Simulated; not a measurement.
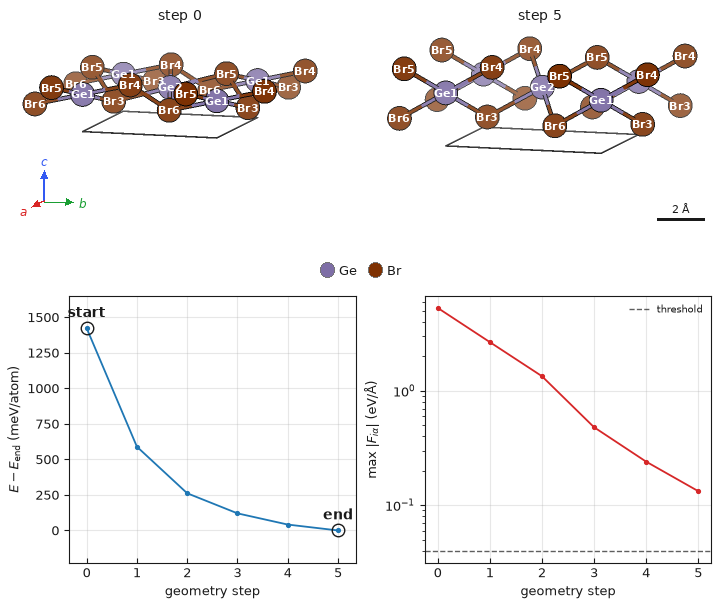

First and last geometry of a relaxation of a free-standing layer of GeBr2 (a generated structure, set up in P2_1/c) (coarse preliminary run), with the history of the run. The picture is a ball-and-stick view of the cell of the calculation, outlined in the plane, without the vacuum, seen slightly off an axis.

Level of theory: DFT PBE, scalar-relativistic, plane waves, PAW. Set-up: plane-wave cutoff 420 eV; k-point mesh 4 × 4 × 1; occupations gaussian; smearing width 0.1 eV; no spin polarisation; cell and atoms relaxed; force threshold 0.04 eV/Å; at most 70 steps.

What do the curves and the structures tell?

The run failed before the relaxation converged. After 5 geometry steps the energy has fallen by 1424 meV per atom. The largest force component goes from 5.3 to 0.13 eV/Å. The largest moves, 0.82 Å, are those of Br3, Br4, Br5 and Br6. Br3 goes at 32° to the normal (−c side). Ge stays in place. In the plane the drawn cell goes a 5.950 → 5.489 Å (−7.7 %), b 6.038 → 6.990 Å (+15.8 %). Some distances before and after: Br3–Br5 2.229 → 3.787 Å, Ge1–Br3 2.511 → 2.769 Å, Ge1–Br4 2.505 → 2.701 Å. Bonds break, among them: Br3–Br5 (2.23 → 3.79 Å), Br4–Br6 (2.23 → 3.79 Å). Bond angles that change, for instance: Ge1–Br3–Ge2 115.4° → 108.7°. The program noted that it reset the height of the cell.

Run time: the PBE cell relaxation behind this (6 atoms in its input) lasted 2 min of wall time on one thread of Intel Xeon 6975P-C (Granite Rapids), with a peak memory of 0.93 GiB. Command: `dft run input.yaml --threads 1 --pin off --max-ram 2560MiB --backend cpu --events-out ev --progress --plain --runs-dir out`. The host was shared, and the program was a development build.
